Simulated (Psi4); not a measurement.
# C2H3BrO (acetyl bromide): M06-L/6-31G(d) (spherical functions)

What is the energy change on altering one bond length of C2H3BrO (acetyl bromide) at M06-L/6-31G* (spherical functions)? 

The results are computed with Psi4 1.11.

### Step 1. The molecule

C2H3BrO has 7 atoms, charge 0, and is taken as a singlet. As SMILES, `CC(=O)Br`. Geometry: relaxed at PBE0-D4/def2-TZVP.

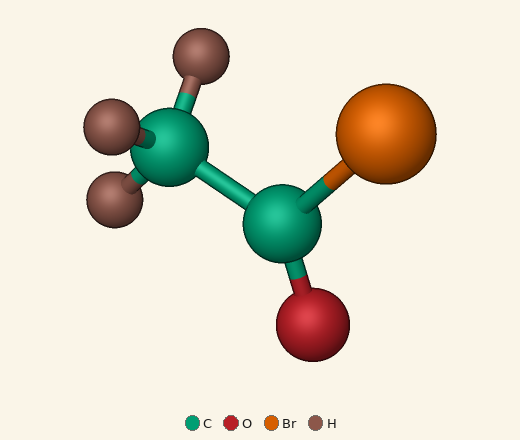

Viewed from a chosen angle; carbon teal, oxygen red, bromine orange, hydrogen brown.

### Step 2. Energy and gradient at M06-L/6-31G(d) (spherical functions)

The input, c2h3bro.json:

```json
{
  "schema_name": "qcschema_input",
  "schema_version": 1,
  "molecule": {
    "schema_name": "qcschema_molecule",
    "schema_version": 2,
    "symbols": ["C", "C", "O", "Br", "H", "H", "H"],
    "geometry": [0.59945892, 1.1129542, 0.42258056, -0.65426098, -1.38214569, 0.06117043, -1.15178807, -2.90877983, 1.59632725, -1.4966253, -1.98863439, -3.52774073, 1.03377468, 1.37623084, 2.41781009, -0.64868629, 2.60719844, -0.2560201, 2.31816483, 1.18315753, -0.7141275],
    "molecular_charge": 0,
    "molecular_multiplicity": 1,
    "fix_symmetry": "c1",
    "fix_com": true,
    "fix_orientation": true
  },
  "driver": "gradient",
  "model": {
    "method": "m06-l",
    "basis": "6-31G*"
  },
  "keywords": {
    "puream": true,
    "e_convergence": 1e-09,
    "d_convergence": 1e-08,
    "scf_type": "pk",
    "dft_radial_points": 99,
    "dft_spherical_points": 590,
    "scf_properties": ["MAYER_INDICES", "MULLIKEN_CHARGES", "WIBERG_LOWDIN_INDICES"]
  }
}
```

Launch:

```sh
$ psi4 --qcschema c2h3bro.json -n 1 --memory 2200MB
```

stdout:

```text
[...]
  Running in c1 symmetry.
[...]
  Nuclear repulsion =  229.004579660517550
[...]
  Multiplicity = 1
[...]
  Nalpha       = 29
  Nbeta        = 29
[...]
    Number of basis functions: 80
[...]
   @RKS iter   1: -2726.51979662299345   -1.40061e+00   1.99451e-02 ADIIS/DIIS
[...]
   @RKS iter  12: -2726.97395744517871   -3.18323e-12   9.61879e-09 DIIS
[...]
    Orbital Energies [Eh]
    ---------------------
    Doubly Occupied:
       1A   -482.104240     2A    -62.400256     3A    -56.109637
       4A    -56.106524     5A    -56.105967     6A    -19.026004
       7A    -10.205503     8A    -10.093764     9A     -8.714936
      10A     -6.487239    11A     -6.475575    12A     -6.473704
      13A     -2.537531    14A     -2.535323    15A     -2.534030
      16A     -2.525066    17A     -2.525009    18A     -1.072718
      19A     -0.772013    20A     -0.717668    21A     -0.528387
      22A     -0.456065    23A     -0.446483    24A     -0.438914
      25A     -0.382460    26A     -0.374075    27A     -0.270426
      28A     -0.269430    29A     -0.255917
[...]
  @RKS Final Energy: -2726.97395744517871
   => Energetics <=
    Nuclear Repulsion Energy =            229.0045796605175497
    One-Electron Energy =               -4245.2337385634436941
    Two-Electron Energy =                1401.0245984160233093
    DFT Exchange-Correlation Energy =    -111.7693969582762605
    Empirical Dispersion Energy =           0.0000000000000000
    VV10 Nonlocal Energy =                  0.0000000000000000
    Total Energy =                      -2726.9739574451787121
[...]
 Multipole Moments:
 ------------------------------------------------------------------------------------
     Multipole            Electronic (a.u.)      Nuclear  (a.u.)        Total (a.u.)
 ------------------------------------------------------------------------------------
 L = 1.  Multiply by 2.5417464519 to convert [e a0] to [Debye]
 Dipole X            :         59.7087706          -59.2217492            0.4870214
 Dipole Y            :         90.2766478          -89.3210044            0.9556434
 Dipole Z            :        106.5335412         -106.3501391            0.1834021
 Magnitude           :                                                    1.0881546
[...]
  Mulliken Charges: (a.u.)
   Center  Symbol    Alpha    Beta     Spin     Total
       1     C     3.31654  3.31654  0.00000 -0.63309
       2     C     2.80464  2.80464  0.00000  0.39071
       3     O     4.17570  4.17570  0.00000 -0.35139
       4    BR    17.55394 17.55394  0.00000 -0.10788
       5     H     0.38557  0.38557  0.00000  0.22885
       6     H     0.38180  0.38180  0.00000  0.23640
       7     H     0.38181  0.38181  0.00000  0.23638
   Total alpha = 29.00000, Total beta = 29.00000, Total charge =  0.00000
  Mayer Bond Indices:
[...]
  -Total Gradient:
     Atom            X                  Y                   Z
    ------   -----------------  -----------------  -----------------
       1        0.001128594377     0.002034608581     0.000943962636
       2       -0.005490360598    -0.015397045671     0.012429105950
       3        0.005600292727     0.017866867336    -0.019411794657
       4        0.001444771319     0.000691245466     0.007235701739
       5       -0.000840159713    -0.001096674043    -0.002037170047
       6        0.000339411102    -0.002603576465     0.000324096008
       7       -0.002119433937    -0.001423368041     0.000703826224
[...]
```

The result, in JSON:

```text
{
 "driver": "gradient",
 "model": {
  "method": "m06-l",
  "basis": "6-31G*"
 },
 "success": true,
 "return_result": [0.0011285943767899245, 0.0020346085806757386, 0.0009439626355939278, -0.005490360598356947, -0.015397045671438625, 0.0124291059497596, 0.0056002927265286495, 0.01786686733588161, -0.019411794656937875, 0.0014447713193105477, 0.000691245465896672, 0.007235701738501882, -0.0008401597130735447, -0.0010966740434605604, -0.0020371700470653564, 0.00033941110220730986, -0.0026035764650444437, 0.0003240960083066985, -0.0021194339366754633, -0.0014233680406252856, 0.0007038262237097637],
 "properties": {
  "calcinfo_nbasis": 80,
  "calcinfo_nmo": 80,
  "calcinfo_nalpha": 29,
  "calcinfo_nbeta": 29,
  "calcinfo_natom": 7,
  "nuclear_repulsion_energy": 229.00457966051755,
  "return_energy": -2726.9739574451787,
  "return_gradient": [0.0011285943767899245, 0.0020346085806757386, 0.0009439626355939278, -0.005490360598356947, -0.015397045671438625, 0.0124291059497596, 0.0056002927265286495, 0.01786686733588161, -0.019411794656937875, 0.0014447713193105477, 0.000691245465896672, 0.007235701738501882, -0.0008401597130735447, -0.0010966740434605604, -0.0020371700470653564, 0.00033941110220730986, -0.0026035764650444437, 0.0003240960083066985, -0.0021194339366754633, -0.0014233680406252856, 0.0007038262237097637],
  "scf_one_electron_energy": -4245.233738563444,
  "scf_two_electron_energy": 1401.0245984160233,
  "scf_xc_energy": -111.76939695827626,
  "scf_dipole_moment": [0.4870213960733949, 0.9556433718018269, 0.18340208880267994],
  "scf_total_energy": -2726.9739574451787,
  "scf_total_gradient": [0.0011285943767899245, 0.0020346085806757386, 0.0009439626355939278, -0.005490360598356947, -0.015397045671438625, 0.0124291059497596, 0.0056002927265286495, 0.01786686733588161, -0.019411794656937875, 0.0014447713193105477, 0.000691245465896672, 0.007235701738501882, -0.0008401597130735447, -0.0010966740434605604, -0.0020371700470653564, 0.00033941110220730986, -0.0026035764650444437, 0.0003240960083066985, -0.0021194339366754633, -0.0014233680406252856, 0.0007038262237097637],
  "scf_iterations": 12
 }
}
```

It took 49 s on 1 thread of AMD EPYC 7R43 (Zen 3), shared host; peak memory 1.2 GiB.

### Step 3. The distorted shape: a single-point energy at M06-L/6-31G(d) (spherical functions)

The input, c2h3bro.xyz:

```xyz
7
C2H3BrO
C      0.515371     0.351729     0.331352
C     -0.148069    -0.968621     0.140102
O     -0.411349    -1.776481     0.952472
Br    -0.593829    -1.289561    -1.759068
H      0.745201     0.491049     1.387182
H     -0.343270     1.379670    -0.135480
H      1.424871     0.388879    -0.270168
```

The input, run.py:

```python
import psi4

psi4.set_memory('2200 MB')
psi4.set_num_threads(1)
psi4.core.set_output_file('run.log', False)

with open('c2h3bro.xyz') as f:
    atoms = ''.join(f.readlines()[2:])
molecule = psi4.geometry('0 1\n' + atoms + 'symmetry c1\nno_reorient\nno_com')

options = {'basis': '6-31G*', 'puream': True, 'e_convergence': 1e-09, 'd_convergence': 1e-08, 'scf_type': 'pk', 'dft_radial_points': 99, 'dft_spherical_points': 590}
psi4.set_options(options)

e = psi4.energy('m06-l', molecule=molecule)
print('E =', round(e, 9))
```

Launch:

```sh
$ python run.py
```

run.log:

```text
[...]
  Running in c1 symmetry.
[...]
  Nuclear repulsion =  227.764215704872299
[...]
  Multiplicity = 1
[...]
  Nalpha       = 29
  Nbeta        = 29
[...]
    Number of basis functions: 80
[...]
   @RKS iter   1: -2726.47249061746561   -1.45476e+00   1.99467e-02 ADIIS/DIIS
[...]
   @RKS iter  13: -2726.93642598255155   -4.54747e-12   3.67790e-09 DIIS
[...]
    Orbital Energies [Eh]
    ---------------------
    Doubly Occupied:
       1A   -482.103848     2A    -62.399846     3A    -56.109250
       4A    -56.106106     5A    -56.105547     6A    -19.027646
       7A    -10.206839     8A    -10.120273     9A     -8.714516
      10A     -6.486888    11A     -6.475125    12A     -6.473241
      13A     -2.537156    14A     -2.534930    15A     -2.533627
      16A     -2.524590    17A     -2.524532    18A     -1.074228
      19A     -0.766936    20A     -0.711370    21A     -0.524437
      22A     -0.454822    23A     -0.440430    24A     -0.431379
      25A     -0.381437    26A     -0.353528    27A     -0.270071
      28A     -0.269522    29A     -0.255828
[...]
  @RKS Final Energy: -2726.93642598255155
   => Energetics <=
    Nuclear Repulsion Energy =            227.7642157048722993
    One-Electron Energy =               -4242.7963560617045005
    Two-Electron Energy =                1399.7696550876885340
    DFT Exchange-Correlation Energy =    -111.6739407134075606
    Empirical Dispersion Energy =           0.0000000000000000
    VV10 Nonlocal Energy =                  0.0000000000000000
    Total Energy =                      -2726.9364259825515546
[...]
 Multipole Moments:
 ------------------------------------------------------------------------------------
     Multipole            Electronic (a.u.)      Nuclear  (a.u.)        Total (a.u.)
 ------------------------------------------------------------------------------------
 L = 1.  Multiply by 2.5417464519 to convert [e a0] to [Debye]
 Dipole X            :         38.3773949          -37.8780352            0.4993597
 Dipole Y            :        115.8067275         -114.8731196            0.9336079
 Dipole Z            :         94.9371727          -94.7458526            0.1913201
 Magnitude           :                                                    1.0759123
[...]
```

The script printed:

```text
E = -2726.936425983
```

It took 43 s on 1 thread of AMD EPYC 7R43 (Zen 3), shared host; peak memory 1.1 GiB.

### Step 4. Outcome

At M06-L/6-31G* (spherical functions):

```
                                                         quantity           value
                                        first shape: total energy  -2726.97396 Eh
                                       first shape: dipole moment          2.77 D
                                         first shape: HOMO energy        -6.96 eV
                                         first shape: LUMO energy        -1.75 eV
                                       first shape: HOMO–LUMO gap         5.21 eV
                            first shape: largest force on an atom      1.387 eV/Å
                                    distorted shape: total energy  -2726.93643 Eh
                                   distorted shape: dipole moment          2.73 D
                                     distorted shape: HOMO energy        -6.96 eV
                                     distorted shape: LUMO energy        -2.08 eV
                                   distorted shape: HOMO–LUMO gap         4.88 eV
energy change with the C1–H6 bond stretched from 1.091 to 1.418 Å        1.021 eV
```

What this shows: With the C1–H6 bond stretched from 1.091 to 1.418 Å the energy rises by 1.02 eV (24 kcal/mol). The first shape isn't relaxed at this level, so the change isn't measured from a minimum. The largest force (first shape) is 1.39 eV/Å: the shape isn't a stationary point for this species at this level. Mulliken charges (first shape) run from -0.63 on C1 to +0.39 on C2; they depend strongly on the basis.
